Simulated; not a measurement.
## Run report: AgMoS₂, single-point calculation (part 1 of 2)

- system: AgMoS₂ (R-3m, 4 atoms in the cell)
- method: DFT LDA+U, scalar-relativistic, plane waves, PAW, Ueff = 3 eV on Mo atom 2 d, spin-polarised

The structure was built on a prototype by a generator; it need not be a known phase. It belongs to a series of runs on one base structure; here: ferromagnetic start, free, natural orbitals of the symmetric run filled by rank. Figures and captions count atoms from 1; the log counts them from 0 in places.

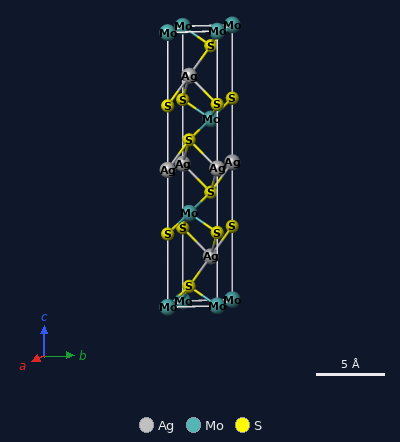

**Figure 1.** The structure (ball-and-stick view of the cell 3 times as large as that of the calculation, set on its symmetry axes, seen slightly off an axis). Near neighbours in the crystal (not all of them lie inside the picture): Ag has 6 S at 2.99 Å; Mo has 6 S at 2.57 Å; S has 3 Ag at 2.99 Å and 3 Mo at 2.57 Å.

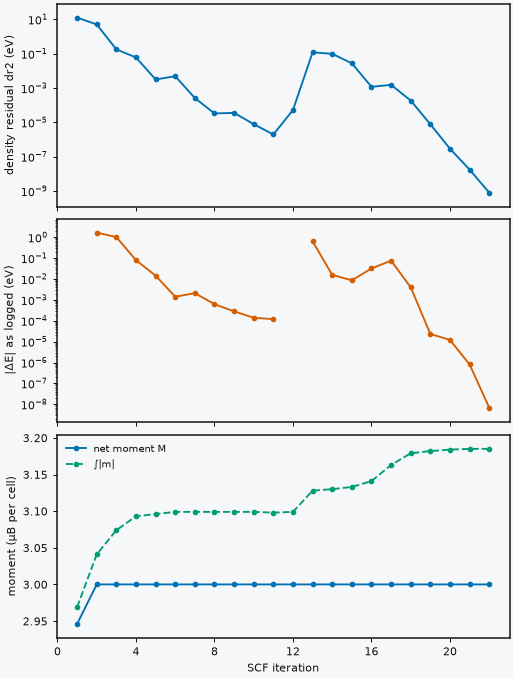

**Figure 2.** Convergence of the self-consistent field: density residual dr2, size of the energy change and magnetic moment against the SCF iteration. The residual falls unevenly and jumps up by a factor of two or more 2 times on the way down. The net moment stays at 3.0 μB per cell.

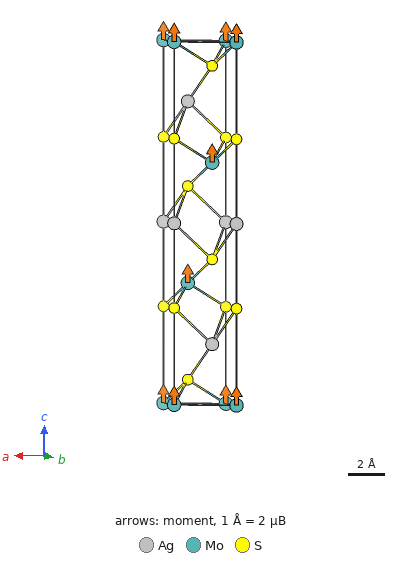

**Figure 3.** Magnetic moments of the sites as orange arrows (ball-and-stick view of the cell 3 times as large as that of the calculation, set on its symmetry axes, seen at an oblique angle); small moments hardly show. The run is collinear, so the axis drawn is arbitrary. Site moments: Mo2 (2.21 μB). They are counted near the atoms and needn't add up to the moment of the cell. Atoms are counted from 1 in the order of the input.

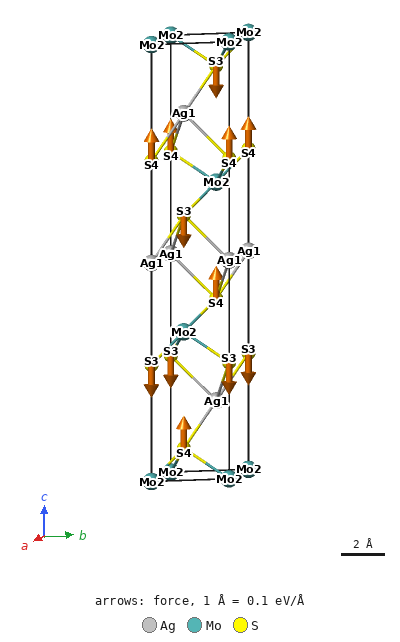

**Figure 4.** Forces on the atoms as orange arrows (ball-and-stick view of the cell 3 times as large as that of the calculation, set on its symmetry axes, seen slightly off an axis; atoms are numbered from 1 in the order of the input). The largest act on S3, S4 (0.15 eV/Å). The geometry is not a stationary point of this energy.

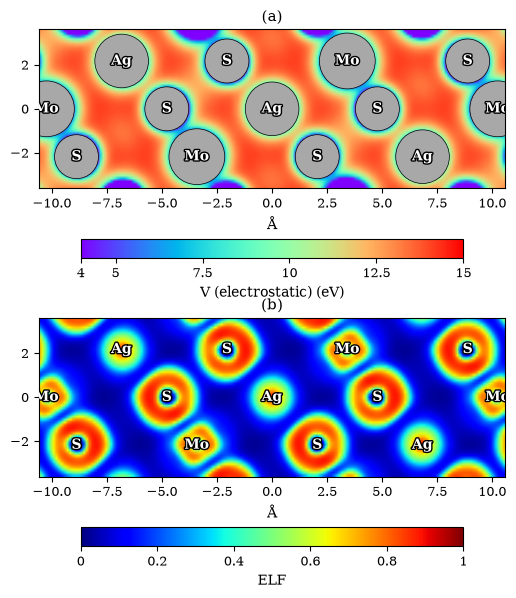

**Figure 5.** (a) electrostatic potential (local pseudopotential plus Hartree) felt by an electron; (b) ELF on the (110) plane of the conventional cell. Grey discs, where drawn, cover atomic cores. Atoms in the plane: Ag, Mo and S. Mo–S (2.57 Å): the ELF is about 0.40 at the midpoint. Ag–S (2.99 Å): the ELF peaks at about 0.85 in the valence shell of S, 0.8 Å from its nucleus, and drops to about 0.10 between the two atoms. The strong features right at Ag and Mo lie inside the PAW spheres (semicore, d or f shells) and say nothing about bonding. Outside the cores the potential energy rises away from the atoms and is highest about 2.4 Å from the nearest atoms; outside the discs it spans about 10 eV, and its zero is arbitrary. In a PAW calculation such maps are meaningful between the atoms, not at the nuclei.

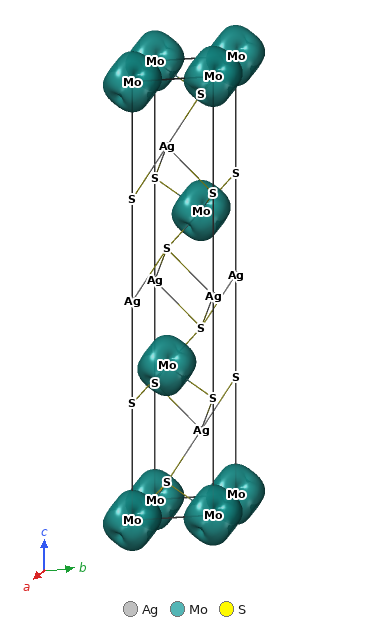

**Figure 6.** Isosurfaces of the spin density (up minus down) at +0.08 (teal) and −0.08 e/Å³ (pink), seen slightly off an axis. Sticks mark near contacts. The outline is the cell set on symmetry axes. The cell of the calculation (4 atoms) carries 3.0 μB net. Only one sign reaches the isovalue.

The input and output of the run follow.

### Input file
```yaml
crystal:
  lattice:
    - [1.8816238, 1.08635601, 6.83101242]
    - [-1.8816238, 1.08635601, 6.83101242]
    - [0.0, -2.17271202, 6.83101242]
  atoms:
    - { symbol: Ag, position: [0.5, 0.5, 0.5] }
    - { symbol: Mo, position: [0.0, 0.0, 0.0], spin: 3.0 }
    - { symbol: S, position: [0.2667, 0.2667, 0.2667] }
    - { symbol: S, position: [0.7333, 0.7333, 0.7333] }
basis:
  ecutwfc: 420
  ecutrho_ratio: 4
kpoints:
  mp_grid: { grid: [6, 6, 6] }
hamiltonian:
  xc: lda
  hubbard:
    sites:
      - { site: 1, l: d, u_eff: 3.0, starting_ns: [{ spin: up, occupation_matrix: s1up }, { spin: down, occupation_matrix: s1down }] }
    occupation_matrices:
      s1up:
        matrix:
          - [0.97, 0.0, 0.0, 0.0, 0.0]
          - [0.0, 0.33938, 0.0, 0.0, 0.44878]
          - [0.0, 0.0, 0.33938, 0.44878, 0.0]
          - [0.0, 0.0, 0.44878, 0.65062, 0.0]
          - [0.0, 0.44878, 0.0, 0.0, 0.65062]
      s1down:
        matrix:
          - [0.02, 0.0, 0.0, 0.0, 0.0]
          - [0.0, 0.02, 0.0, 0.0, 0.0]
          - [0.0, 0.0, 0.02, 0.0, 0.0]
          - [0.0, 0.0, 0.0, 0.02, 0.0]
          - [0.0, 0.0, 0.0, 0.0, 0.02]
    ns_hold: { iters: 10 }
scf:
  occupations: { method: gaussian, width: 0.05 }
  lower_state_search: "off"
  max_iter: 150
output:
  forces: true
  stress: true
  eigenvalues: true
  populations: true
  hubbard: { sites: [{ site: 1, l: d }] }
  write_density: true
  write_potential: true
  elf: true
  volumetric_format: npy
magnetization:
  spin_polarized: true
```

Launched with:
```bash
dft run input.yaml --threads 2 --pin off --max-ram 3072MiB --backend cpu --events-out ev --progress --plain --runs-dir out
```

### Output
```
basis.fft_grid_basis auto: the FFT boxes are laid along the combinations [[1, -1, 0], [0, 1, 0], [0, -1, 1]] of the cell's own vectors, 3.763, 7.168 and 3.763 Å long. The dense box has 27×48×27 points. Along the cell's own vectors, as sized, it would have 48×48×48, 3.16 times as many. Of the 12 symmetry operations that the crystal satisfies within crystal.symmetry.tolerance (time reversal apart; of a slab, those that keep its plane) the dense box along the cell's own vectors carries 12, and the one as laid loses 8 of those. basis.fft_grid_basis: typed keeps the cell's own vectors: state it where this run's energies or levels are differenced outside the engine with another run's, or held beside a run that keeps those vectors. Those combinations have planes normal to reciprocal vector 3, as the cell's own vectors have. Each planar average written beside output.write_density, output.write_potential has a row for each plane of the box: 27. The volumetric files lie along those combinations, not along the cell's own vectors: a cube or XSF file states them, and fields.json those of NumPy files.
Ag: projections on atomic orbitals take those of the free atom [Ar 3d10] 4s2 4p6 4d10 5s1, of charge +0.00 (hamiltonian.pseudopotentials.projection_atoms); the dataset's partial waves leave at most 1.2e-5 of an orbital's norm unspanned inside its sphere
Mo: projections on atomic orbitals take those of the free atom [Ar 3d10] 4s2 4p6 4d5 5s1, of charge +0.00 (hamiltonian.pseudopotentials.projection_atoms); the dataset's partial waves leave at most 6.0e-6 of an orbital's norm unspanned inside its sphere
S: projections on atomic orbitals take those of the free atom [Ne] 3s2 3p4, of charge +0.00 (hamiltonian.pseudopotentials.projection_atoms); the dataset's partial waves leave at most 1.6e-7 of an orbital's norm unspanned inside its sphere
Engine: dft, aarch64-unknown-linux-gnu
Pseudopotentials: kind: paw
Pseudopotential: Ag, paw, valence charge 19, recommended cutoff 420 eV (normal), Ag.paw
Pseudopotential: Mo, paw, valence charge 14, recommended cutoff 420 eV (normal), Mo.paw
Pseudopotential: S, paw, valence charge 6, recommended cutoff 420 eV (normal), S.paw
Functional definition: SPW92
  exchange = slater_x
  correlation = pw_c
Crystal: 4 atoms, lattice volume = 83.780 Å³
Basis set: ecut = 420 eV, 1655 PW (Γ), FFT grids on a1−a2, a2, −a2+a3
Bands: 29, of which v1, the nominal top of the filled ones, is band 23 counted from 1 (22 counted from 0)
Symmetry: 12 space group operations
Space group: R-3m (ITA 166), of the structure as read, at distance tolerance 4.4e-5 Å
Magnetic group: BNS 166.97 (UNI 1327), of the structure as read, at distance tolerance 4.4e-5 Å
k-points: 32 of 216
Non-local potential: Ag, projectors of the file, l = 0: 3, l = 1: 2, l = 2: 2, l = 3: 1
Non-local potential: Mo, projectors of the file, l = 0: 3, l = 1: 2, l = 2: 2, l = 3: 1
Non-local potential: S, projectors of the file, l = 0: 2, l = 1: 2, l = 2: 2
PAW form: soft (Blöchl's): semilocal exchange-correlation on the pseudo side does not see the compensation charge
PAW frozen core: Ag, regenerated for the run's functional, and the local potential with it (the file was generated under x = pbe(κ = 0.804, μ = 0.2195149727645171), c = pbe(β = 0.06672455060314922))
PAW frozen core: Mo, regenerated for the run's functional, and the local potential with it (the file was generated under x = pbe(κ = 0.804, μ = 0.2195149727645171), c = pbe(β = 0.06672455060314922))
PAW frozen core: S, regenerated for the run's functional, and the local potential with it (the file was generated under x = pbe(κ = 0.804, μ = 0.2195149727645171), c = pbe(β = 0.06672455060314922))
PAW one-centre angular grid: Ag, 590 points (default); XC on 64 Gauss nodes
PAW one-centre angular grid: Mo, 590 points (default); XC on 64 Gauss nodes
PAW one-centre angular grid: S, 110 points (default); XC on 64 Gauss nodes
Initial density: superposition of atomic densities (chi_scale 0.1, normalization cell, long waves kept (reshape's long-wave potential 0.23 eV rms))
Starting moments: Σ|m| = 3 μB on 1 of 4 sites
Initial wavefunctions: pseudopotential atomic-orbital guess
Functional: x = slater, c = lda
```

Run time: the run behind this (4 atoms in its input) took 27 s of wall time on 2 threads of Arm Neoverse N1, with a peak memory of 0.49 GiB. The host was shared, so the time is rough. The program was a development build.
